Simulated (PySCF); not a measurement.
Run report: C₃H₆ClFO, excited-state calculation

The run: excited-state calculation of C₃H₆ClFO. Method and program: TDDFT PBE0/def2-SVPD, vertical, gas phase, core orbitals frozen in the response (PySCF 2.14.0).

The geometry comes from this level: GFN2-xTB, MD frame at 625 fs, 400 K. It belongs to a series of runs on one base structure; here: MD frame at 625 fs, 400 K.

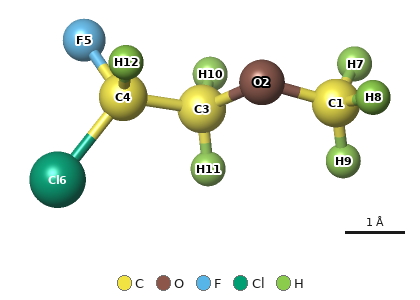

**Figure 1.** The structure (ball-and-stick view, seen on its broad side; atoms are numbered from 1 in the order of the input). Bond lengths as drawn: C–C 1.47 Å, C–Cl 1.82 Å, C–F 1.42 Å, C–H 1.05 to 1.12 Å and C–O 1.36 to 1.43 Å.

### Input file
```
{"job": {"kind": "uv", "xc": "PBE0", "basis": "def2-SVPD", "nstates": 5, "ntriplets": 0}, "charge": 0, "multiplicity": 1}
C     -2.128700    -0.692700     1.748400
O     -1.370700    -0.208500     0.724300
C      0.028600    -0.045900     0.995300
C      0.809800     0.238100    -0.221600
F      1.316300     1.561300    -0.138400
Cl     2.242400    -0.816500    -0.599100
H     -2.288000     0.156500     2.467200
H     -3.060700    -1.081100     1.346700
H     -1.654000    -1.444900     2.384000
H      0.045200     0.776100     1.646100
H      0.437500    -0.910300     1.454300
H      0.131700     0.397700    -1.102700
```

The first line tells a small driver script what to run in PySCF; the rest is the geometry in Å.

Run on 1 CPU thread, shared host.

Launch command:
```bash
OMP_NUM_THREADS=1 python <driver script> task.json out
```

### Log
```
coarse grid: 10776 points
cycle   1  E = -752.1605022865  dE =  6.346e-01  |g| = 6.914e-01  |ddm| = 4.471e+00
cycle   2  E = -752.0144927873  dE =  1.460e-01  |g| = 1.137e+00  |ddm| = 2.014e+00
cycle   3  E = -752.2546350751  dE = -2.401e-01  |g| = 5.396e-02  |ddm| = 1.210e+00
cycle   4  E = -752.2550855990  dE = -4.505e-04  |g| = 2.714e-02  |ddm| = 9.825e-02
cycle   5  E = -752.2552262914  dE = -1.407e-04  |g| = 9.277e-03  |ddm| = 3.968e-02
cycle   6  E = -752.2552420130  dE = -1.572e-05  |g| = 2.268e-03  |ddm| = 1.229e-02
cycle   7  E = -752.2552429394  dE = -9.264e-07  |g| = 4.553e-04  |ddm| = 2.740e-03
final grid: 100416 points
cycle   8  E = -752.3466763854  dE = -2.963e-05  |g| = 1.020e-02  |ddm| = 7.887e-02
cycle   9  E = -752.3466558650  dE =  2.052e-05  |g| = 1.486e-02  |ddm| = 2.425e-02
cycle  10  E = -752.3466966013  dE = -4.074e-05  |g| = 1.293e-03  |ddm| = 1.377e-02
cycle  11  E = -752.3466969713  dE = -3.700e-07  |g| = 1.531e-04  |ddm| = 1.669e-03
cycle  12  E = -752.3466969762  dE = -4.862e-09  |g| = 6.219e-05  |ddm| = 2.938e-04
cycle  13  E = -752.3466969770  dE = -8.263e-10  |g| = 2.306e-05  |ddm| = 1.112e-04
```

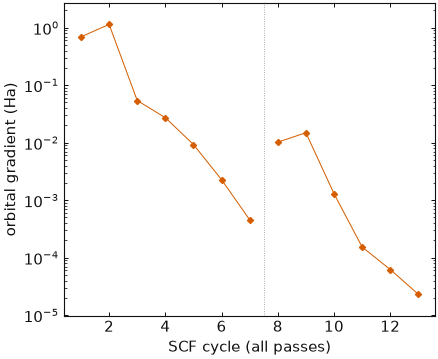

**Figure 2.** Convergence of the self-consistent field: orbital gradient against the SCF cycle. The dotted line marks the change from a coarse to the final integration grid. The first 7 cycles use a coarse grid, the final grid takes over at cycle 8, and the field converges after 13 cycles in all.

```
converged SCF energy = -752.3466969770

Static polarisability (au): isotropic 59.257, principal 50.375 55.011 72.385

Singlet excitations
state   eV       nm        f      main configurations
  1   6.4685    191.7   0.00343   H->L 0.95
  2   7.0270    176.4   0.01796   H->L+1 0.90
  3   7.1298    173.9   0.00203   H-1->L 0.93
  4   7.3825    167.9   0.00114   H-2->L 0.96
  5   7.4203    167.1   0.01618   H->L+2 0.93
```

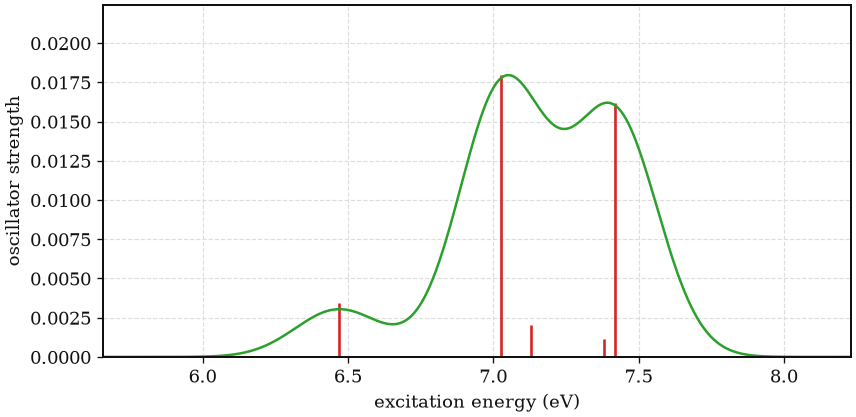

**Figure 3.** Computed excitations as sticks (degenerate states added up, dark ones marked on the axis), with a Gaussian envelope of 0.35 eV full width at half maximum, scaled to the tallest. Of the 5 states the lowest lies at 6.47 eV (f = 0.003); the strongest line is at 7.03 eV, or 176 nm (f = 0.018).

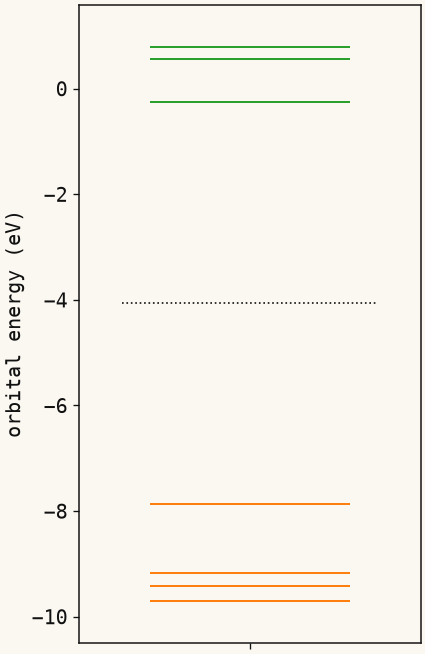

**Figure 4.** Orbital energies near the frontier; the dotted line parts filled from empty levels, and levels within 0.02 eV of each other stand side by side. Highest filled −7.87 eV, lowest empty −0.26 eV, 7.61 eV apart.

### Key numbers

- outcome: converged
- total energy: −752.346697 hartree
- HOMO: −7.87 eV
- LUMO: −0.26 eV
- dipole moment: 2.45 D
- mean polarisability: 59.26 a.u.
- lowest excitation: 6.47 eV
- wall time: 41 s
- peak memory: 0.74 GiB

Hardware: one thread of Intel Xeon at 2.5 GHz. The machine was shared with other jobs.
